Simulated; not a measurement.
## Geometry relaxation of SiPNH4S

The run: geometry relaxation of SiPNH4S. Method and program: UKS PBE0/def2-SVP.

It belongs to a series of runs on one base structure; here: end point B relaxed.

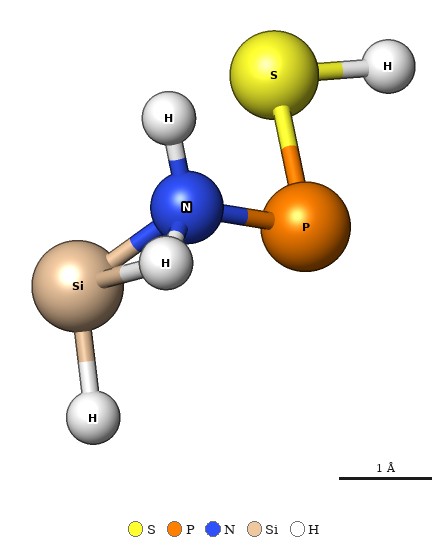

Fig. 1: The structure as given in the input (ball-and-stick view, seen at a tilt). Bond lengths as drawn: H–N 1.01 to 1.04 Å, H–S 1.39 Å, H–Si 1.45 to 1.72 Å, N–P 1.60 Å, N–Si 1.59 Å and P–S 2.05 Å.

Input:
```yaml
crystal:
  periodic: [false, false, false]
  atoms:
    - { symbol: S, position_ang: [-1.2724, 1.4234, -0.3534] }
    - { symbol: P, position_ang: [0.6777, 0.8702, -0.6733] }
    - { symbol: "N", position_ang: [0.8082, 0.0709, 0.712] }
    - { symbol: Si, position_ang: [0.5127, -1.4711, 0.4611] }
    - { symbol: H, position_ang: [-1.3715, 2.4027, -1.3367] }
    - { symbol: H, position_ang: [0.2946, 0.5092, 1.4696] }
    - { symbol: H, position_ang: [1.3904, -2.1852, -0.4488] }
    - { symbol: H, position_ang: [1.69498, -0.36663, 1.03415] }
magnetization:
  spin_polarized: true
basis:
  gaussian: { orbitals: def2-SVP }
hamiltonian:
  xc: pbe0
relax:
  f_tol: 0.02
  max_steps: 50
```

Launched with:
```bash
dft run input.yaml --threads 2 --pin off --max-ram 3072MiB --backend cpu --events-out ev --progress --plain --runs-dir out
```

The program's output:
```
The last accepted step is kept in [file] (removed where the run ends without a failure and the disk answers)
Engine: dft, aarch64-unknown-linux-gnu
Functional definition: PBE0
  parameter a = 0.25
  parameter kappa = 0.804
  parameter beta = 0.06672455060314922
  exchange = (1 - a)*pbe_x(kappa = kappa, mu = beta*pi^2/3) + a*exact_x
  correlation = pbe_c(beta = beta)
901 factors; integrals over basis functions are off by at most 2.5e-4 eV
mean field evaluation 1: about -29525.6026 eV, gradient 2.9e1 eV
mean field evaluation 2: about -29523.5130 eV, gradient 3.6e1 eV
mean field evaluation 4: about -29528.9082 eV, gradient 1.7e0 eV
mean field evaluation 8: about -29528.9420 eV, gradient 3.5e-2 eV
mean field evaluation 16: about -29528.9420 eV, gradient 2.3e-5 eV
mean field evaluation 32: about -29528.0830 eV, gradient 3.6e0 eV
mean field -29528.95949691 eV, -1085.1692460637 hartree, gradient 2.6e-5 eV, S^2 0.260666; 5 other end points of the search recorded, 0 dependent functions left out
the calculation of the forces begins
reference -29528.95952160 eV, -1085.1692469710 hartree; 28, 28 occupied and 60, 60 virtual orbitals, 901 factors
relax step   1: F+E_penalty+E_count = -29528.95949691 eV  Δ(F+E_penalty+E_count) = +0.000e0 eV  max|allowed force component| = 1.009e1 eV/Å  Δτ_max = 0.0000 Å  (102 SCF iters, accepted)
these checks for a lower state are left out or cut short: starts, cluster_reference, orbital_swaps, neighbouring_geometries, increment
901 factors; integrals over basis functions are off by at most 2.9e-4 eV
mean field -29531.61883165 eV, -1085.2669748128 hartree, gradient 7.7e-6 eV, S^2 0.000000; 0 other end points of the search recorded, 0 dependent functions left out
[... from here on the field's lines of each further geometry are left out, up to the last ...]
relax step   2: F+E_penalty+E_count = -29531.61883165 eV  Δ(F+E_penalty+E_count) = -2.659e0 eV  max|allowed force component| = 5.611e0 eV/Å  Δτ_max = 0.1949 Å  (56 SCF iters, accepted)
relax step   3: F+E_penalty+E_count = -29533.10991743 eV  Δ(F+E_penalty+E_count) = -1.491e0 eV  max|allowed force component| = 2.682e0 eV/Å  Δτ_max = 0.1947 Å  (35 SCF iters, accepted)
relax step   4: F+E_penalty+E_count = -29533.95675303 eV  Δ(F+E_penalty+E_count) = -8.468e-1 eV  max|allowed force component| = 1.199e0 eV/Å  Δτ_max = 0.1956 Å  (33 SCF iters, accepted)
relax step   5: F+E_penalty+E_count = -29534.22788751 eV  Δ(F+E_penalty+E_count) = -2.711e-1 eV  max|allowed force component| = 1.019e0 eV/Å  Δτ_max = 0.2000 Å  (32 SCF iters, accepted)
relax step   6: F+E_penalty+E_count = -29534.33924988 eV  Δ(F+E_penalty+E_count) = -1.114e-1 eV  max|allowed force component| = 1.330e0 eV/Å  Δτ_max = 0.1944 Å  (31 SCF iters, accepted)
relax step   7: F+E_penalty+E_count = -29534.38325529 eV  Δ(F+E_penalty+E_count) = -4.401e-2 eV  max|allowed force component| = 3.139e-1 eV/Å  Δτ_max = 0.1046 Å  (32 SCF iters, accepted)
relax step   8: F+E_penalty+E_count = -29534.40528010 eV  Δ(F+E_penalty+E_count) = -2.202e-2 eV  max|allowed force component| = 1.968e-1 eV/Å  Δτ_max = 0.0936 Å  (31 SCF iters, accepted)
relax step   9: F+E_penalty+E_count = -29534.40931309 eV  Δ(F+E_penalty+E_count) = -4.033e-3 eV  max|allowed force component| = 1.581e-1 eV/Å  Δτ_max = 0.0595 Å  (29 SCF iters, accepted)
relax step  10: F+E_penalty+E_count = -29534.41005734 eV  Δ(F+E_penalty+E_count) = -7.443e-4 eV  max|allowed force component| = 6.855e-2 eV/Å  Δτ_max = 0.0411 Å  (29 SCF iters, accepted)
relax step  11: F+E_penalty+E_count = -29534.41088792 eV  Δ(F+E_penalty+E_count) = -8.306e-4 eV  max|allowed force component| = 5.373e-2 eV/Å  Δτ_max = 0.0234 Å  (30 SCF iters, accepted)
relax step  12: F+E_penalty+E_count = -29534.41130110 eV  Δ(F+E_penalty+E_count) = -4.132e-4 eV  max|allowed force component| = 2.794e-2 eV/Å  Δτ_max = 0.0151 Å  (28 SCF iters, accepted)
the calculation of the forces begins
reference -29534.41142505 eV, -1085.3696007276 hartree; 28, 28 occupied and 60, 60 virtual orbitals, 901 factors
relax step  13: F+E_penalty+E_count = -29534.41140069 eV  Δ(F+E_penalty+E_count) = -9.960e-5 eV  max|allowed force component| = 1.404e-2 eV/Å  Δτ_max = 0.0072 Å  (27 SCF iters, accepted)
901 factors; integrals over basis functions are off by at most 5.7e-4 eV
mean field evaluation 128: about -29534.4114 eV, gradient 1.7e-2 eV
```

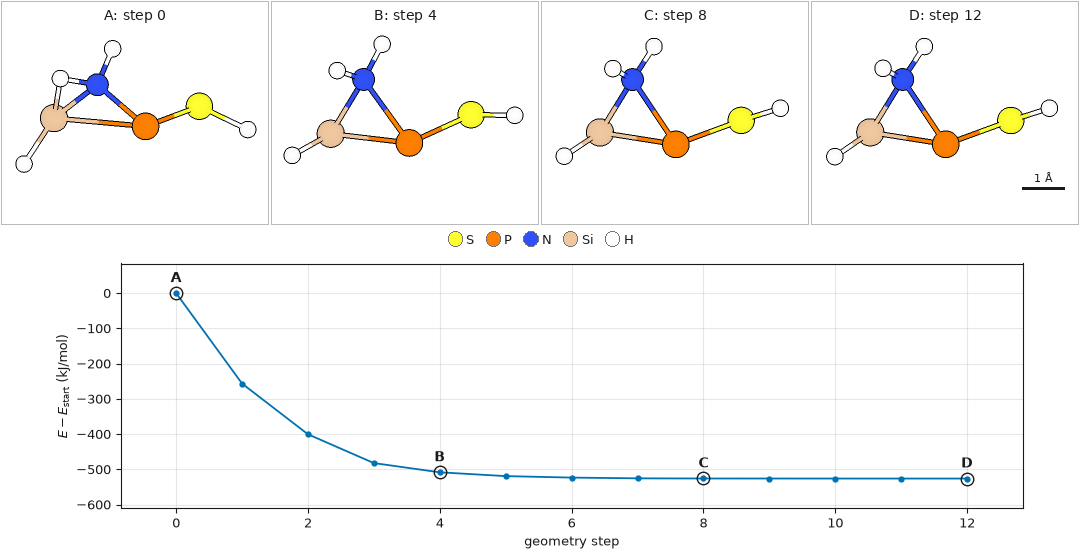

Fig. 2: Frames of the relaxation (ball-and-stick view, seen at a tilt) above the curves, on which the letters mark them (the first geometry is step 0 here and step 1 in the log).

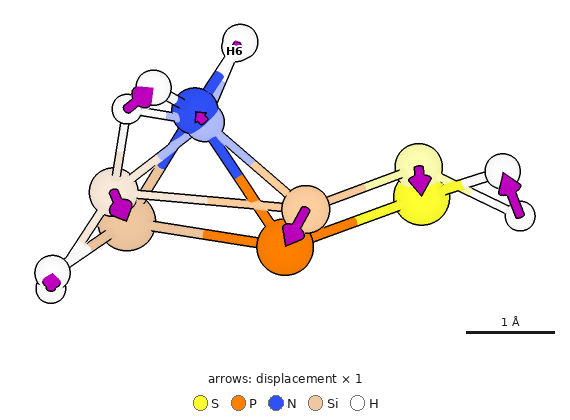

Fig. 3: Start (faint) and end (solid) with the displacements as pink arrows, at true length (ball-and-stick view, seen at a tilt). The two geometries are laid on each other by the best rigid fit. The energy falls by 526.0 kJ/mol in 12 geometry steps. Largest force component: 10 eV/Å at the start, 0.014 eV/Å at the end. The largest moves after the best rigid fit, 0.61 Å, are those of P2 and H5. Largest moves by element: H 0.61 Å, P 0.60 Å, Si 0.52 Å, S 0.38 Å, N 0.17 Å. Distances before and after: Si4–H8 1.716 → 2.669 Å, N3–Si4 1.590 → 1.974 Å, P2–Si4 2.607 → 2.308 Å, P2–N3 1.605 → 1.867 Å. Among the angles that change: Si4–N3–H8 78.4° → 122.9°, P2–N3–Si4 109.4° → 73.8°, N3–Si4–H7 117.6° → 88.5°. (Atoms are counted from 1 in the order of the input.)

```
mean field -29534.41140069 eV, -1085.3695998324 hartree, gradient 2.5e-5 eV, S^2 0.000000; 1 other end points of the search recorded, 0 dependent functions left out
the calculation of the forces begins
reference -29534.41142505 eV, -1085.3696007276 hartree; 28, 28 occupied and 60, 60 virtual orbitals, 901 factors
Total energy: -29534.41142505 eV, -1085.3696007276 hartree
Atom 0 at    -1.429467     1.264241    -0.639416 Å, force     0.005231     0.002489     0.000951 eV/Å
Atom 1 at     0.468484     0.360554    -0.935299 Å, force    -0.003525     0.000711     0.002779 eV/Å
Atom 2 at     0.900678     0.040672     0.852381 Å, force     0.014039    -0.005417    -0.005888 eV/Å
Atom 3 at     0.110769    -1.634368     0.169066 Å, force    -0.006426    -0.003515    -0.004183 eV/Å
Atom 4 at    -1.038189     2.547170    -0.838233 Å, force    -0.002230    -0.004082    -0.000600 eV/Å
Atom 5 at     0.328505     0.584909     1.498998 Å, force    -0.006470     0.005222     0.003747 eV/Å
Atom 6 at     1.503533    -2.042245    -0.325375 Å, force     0.000839     0.002829     0.002355 eV/Å
Atom 7 at     1.890367     0.132538     1.082528 Å, force    -0.001458     0.001762     0.000838 eV/Å
Dipole moment:     0.417110     0.546786     0.365999 e Å
```

Trajectory as extended XYZ (Å, eV, eV/Å), 13 frames, from step=1 to step=13:
```
8
Properties=species:S:1:pos:R:3:forces:R:3 step=1 energy=-29528.95950
S    -1.2724    1.4234   -0.3534   -2.3280   0.9122  -0.3115
P     0.6777    0.8702   -0.6733    1.2075   2.2557  -7.6607
N     0.8082    0.0709    0.7120    4.0175   4.4598   7.8854
Si    0.5127   -1.4711    0.4611   -6.8796 -10.0865  -1.8562
H    -1.3715    2.4027   -1.3367    0.4315  -0.5793   0.7912
H     0.2946    0.5092    1.4696    0.2527   0.0218   1.1916
H     1.3904   -2.1852   -0.4488    1.9335   0.4339  -0.6947
H     1.6950   -0.3666    1.0341    1.3649   2.5823   0.6550
8
Properties=species:S:1:pos:R:3:forces:R:3 step=2 energy=-29531.61883
S    -1.3774    1.3827   -0.3826   -0.2411   0.6257  -0.7036
P     0.6672    0.8350   -0.7679   -0.5868   0.0115  -3.5502
N     0.8284    0.0653    0.7297    2.8575   1.9835   5.6115
Si    0.3322   -1.5353    0.4252   -3.8121  -4.6404  -2.7098
H    -1.2980    2.4243   -1.2851   -0.0580  -0.3450   0.6795
H     0.3751    0.5439    1.5206    0.3161  -0.0607   0.1443
H     1.4911   -2.1030   -0.4097    0.5704   0.5756   0.4997
H     1.7161   -0.3596    1.0343    0.9540   1.8497   0.0286
8
Properties=species:S:1:pos:R:3:forces:R:3 step=3 energy=-29533.10992
S    -1.4122    1.3777   -0.4110    0.3956   0.3348  -0.5802
P     0.6438    0.7654   -0.8341   -1.0247  -1.2251  -0.8555
N     0.8789    0.0609    0.7866    0.6577   0.4973   2.6818
Si    0.1764   -1.5779    0.3166   -0.6770  -0.8476  -2.3244
H    -1.2945    2.4444   -1.2593   -0.0865  -0.0954   0.4946
H     0.4169    0.5509    1.5675    0.3570  -0.0380  -0.1721
H     1.5427   -2.0546   -0.3569   -0.4412   0.3287   0.6896
H     1.7827   -0.3132    1.0552    0.8191   1.0452   0.0662
8
Properties=species:S:1:pos:R:3:forces:R:3 step=4 energy=-29533.95675
S    -1.4497    1.3645   -0.4562    0.7836   0.0515  -0.5939
P     0.5668    0.6003   -0.9053   -1.0365  -1.1992   0.9599
N     0.9162    0.0644    0.8630   -0.3523  -0.3162   0.1105
Si    0.0856   -1.5973    0.1491    0.9978   0.7328  -1.0405
H    -1.2578    2.4987   -1.1908   -0.0531  -0.0827   0.4005
H     0.4359    0.5759    1.6137    0.2242  -0.0160  -0.2609
H     1.5697   -2.0567   -0.3106   -0.8863   0.2665   0.3723
H     1.8678   -0.1963    1.1018    0.3226   0.5634   0.0520
8
Properties=species:S:1:pos:R:3:forces:R:3 step=5 energy=-29534.22789
S    -1.4425    1.3144   -0.5101    0.6536   0.3291  -0.6681
P     0.5218    0.4893   -0.9544   -0.8067  -0.7249   1.0187
N     0.8958    0.0625    0.8447    0.1840  -0.5052  -0.1635
Si    0.1111   -1.6346    0.1376    0.3842   0.7671  -0.4880
H    -1.1597    2.5596   -1.0276   -0.1335  -0.4410   0.3925
H     0.3767    0.5749    1.5612    0.0196   0.1014  -0.1839
H     1.5504   -2.0754   -0.2777   -0.3138   0.1566   0.0915
H     1.8810   -0.0370    1.0910    0.0126   0.3170   0.0008
8
Properties=species:S:1:pos:R:3:forces:R:3 step=6 energy=-29534.33925
S    -1.4644    1.2492   -0.6368    0.7407   1.2311  -0.2863
P     0.4590    0.3628   -0.9521   -0.1222   0.0159   0.4058
N     0.9022    0.0362    0.8558    0.3633   0.0189   0.0434
Si    0.1004   -1.6453    0.1430    0.1503   0.2304   0.1124
H    -1.0529    2.5897   -0.8679   -0.4585  -1.3304   0.2516
H     0.3602    0.5969    1.5211   -0.0003  -0.1065  -0.1923
H     1.5224   -2.0196   -0.2979   -0.0540  -0.0586  -0.0687
H     1.9078    0.0836    1.0994   -0.6192  -0.0007  -0.2659
8
Properties=species:S:1:pos:R:3:forces:R:3 step=7 energy=-29534.38326
S    -1.3995    1.2535   -0.6796   -0.2503  -0.3061   0.1218
P     0.5000    0.3447   -0.9329   -0.0599   0.1096   0.0524
N     0.9101    0.0450    0.8717   -0.2581  -0.0324  -0.1620
Si    0.1180   -1.6327    0.2073   -0.1496   0.0390  -0.1476
H    -1.0935    2.5580   -0.8241    0.2532   0.1911  -0.0792
H     0.3362    0.6187    1.4961    0.0692  -0.1452  -0.0476
H     1.4715   -2.0464   -0.3853    0.0816   0.0371   0.1790
H     1.8920    0.1126    1.1115    0.3139   0.1069   0.0832
8
Properties=species:S:1:pos:R:3:forces:R:3 step=8 energy=-29534.40528
S    -1.4433    1.2557   -0.6445    0.1219   0.1701  -0.0032
P     0.4581    0.3689   -0.9362    0.0189  -0.1968   0.0428
N     0.8993    0.0432    0.8521   -0.1779   0.0278  -0.0252
Si    0.1072   -1.6291    0.1763    0.1361  -0.0131  -0.1114
H    -1.0053    2.5274   -0.8316   -0.1617  -0.0095   0.0193
H     0.3252    0.5817    1.5029    0.0486   0.0109  -0.0078
H     1.5052   -2.0278   -0.3295   -0.0807  -0.0146   0.0443
H     1.8882    0.1334    1.0753    0.0947   0.0252   0.0411
8
Properties=species:S:1:pos:R:3:forces:R:3 step=9 energy=-29534.40931
S    -1.4314    1.2754   -0.6399    0.0094   0.0709  -0.0006
P     0.4613    0.3595   -0.9369    0.0541   0.0323   0.0296
N     0.9019    0.0361    0.8518   -0.0217   0.0043  -0.0364
Si    0.1151   -1.6396    0.1678   -0.0024   0.0055   0.0218
H    -1.0486    2.5658   -0.8454    0.0095  -0.1581   0.0166
H     0.3291    0.5758    1.5019    0.0117   0.0117  -0.0009
H     1.5146   -2.0481   -0.3124   -0.0387   0.0228  -0.0337
H     1.8928    0.1286    1.0777   -0.0220   0.0105   0.0037
8
Properties=species:S:1:pos:R:3:forces:R:3 step=10 energy=-29534.41006
S    -1.4298    1.2591   -0.6457    0.0381   0.0196   0.0077
P     0.4757    0.3670   -0.9281   -0.0654  -0.0517   0.0117
N     0.9052    0.0414    0.8599    0.0129   0.0094   0.0107
Si    0.1087   -1.6306    0.1755    0.0203   0.0238  -0.0685
H    -1.0462    2.5431   -0.8515   -0.0111   0.0098   0.0067
H     0.3342    0.5843    1.5099    0.0098  -0.0157  -0.0200
H     1.4915   -2.0423   -0.3458    0.0077   0.0015   0.0551
H     1.8953    0.1316    1.0906   -0.0123   0.0033  -0.0033
8
Properties=species:S:1:pos:R:3:forces:R:3 step=11 energy=-29534.41089
S    -1.4266    1.2623   -0.6358    0.0036   0.0016  -0.0224
P     0.4712    0.3591   -0.9396   -0.0251   0.0305   0.0537
N     0.9011    0.0448    0.8504    0.0077  -0.0423  -0.0232
Si    0.1107   -1.6326    0.1665   -0.0141  -0.0076   0.0179
H    -1.0361    2.5453   -0.8347   -0.0028  -0.0001  -0.0022
H     0.3253    0.5819    1.4999   -0.0148   0.0184  -0.0229
H     1.5003   -2.0504   -0.3258    0.0168   0.0144   0.0008
H     1.8889    0.1430    1.0838    0.0286  -0.0148  -0.0016
8
Properties=species:S:1:pos:R:3:forces:R:3 step=12 energy=-29534.41130
S    -1.4295    1.2634   -0.6389   -0.0048   0.0006   0.0070
P     0.4705    0.3653   -0.9330    0.0162  -0.0080  -0.0279
N     0.9026    0.0394    0.8529   -0.0150   0.0216   0.0177
Si    0.1090   -1.6317    0.1650   -0.0028  -0.0155   0.0042
H    -1.0444    2.5474   -0.8417    0.0043   0.0004   0.0020
H     0.3314    0.5860    1.4988    0.0043  -0.0089   0.0046
H     1.5028   -2.0446   -0.3223   -0.0040   0.0061  -0.0055
H     1.8923    0.1283    1.0839    0.0017   0.0036  -0.0021
8
Properties=species:S:1:pos:R:3:forces:R:3 step=13 energy=-29534.41140
S    -1.4295    1.2642   -0.6394    0.0052   0.0025   0.0010
P     0.4685    0.3606   -0.9353   -0.0035   0.0007   0.0028
N     0.9007    0.0407    0.8524    0.0140  -0.0054  -0.0059
Si    0.1108   -1.6344    0.1691   -0.0064  -0.0035  -0.0042
H    -1.0382    2.5472   -0.8382   -0.0022  -0.0041  -0.0006
H     0.3285    0.5849    1.4990   -0.0065   0.0052   0.0037
H     1.5035   -2.0422   -0.3254    0.0008   0.0028   0.0024
H     1.8904    0.1325    1.0825   -0.0015   0.0018   0.0008
```

Results in brief:

```json
{"quantity": "outcome", "value": "converged"}
{"quantity": "total energy", "value": "−29534.4114 eV"}
{"quantity": "mean-field energy", "value": "−29534.4114 eV"}
{"quantity": "largest force (length of the vector) at the end", "value": "0.016 eV/Å"}
{"quantity": "hardware", "value": "2 threads of Arm Neoverse V1, 24 GiB of memory available, shared host"}
{"quantity": "wall time", "value": "55 s (CPU time 1.8 min)"}
{"quantity": "peak memory", "value": "0.28 GiB"}
```
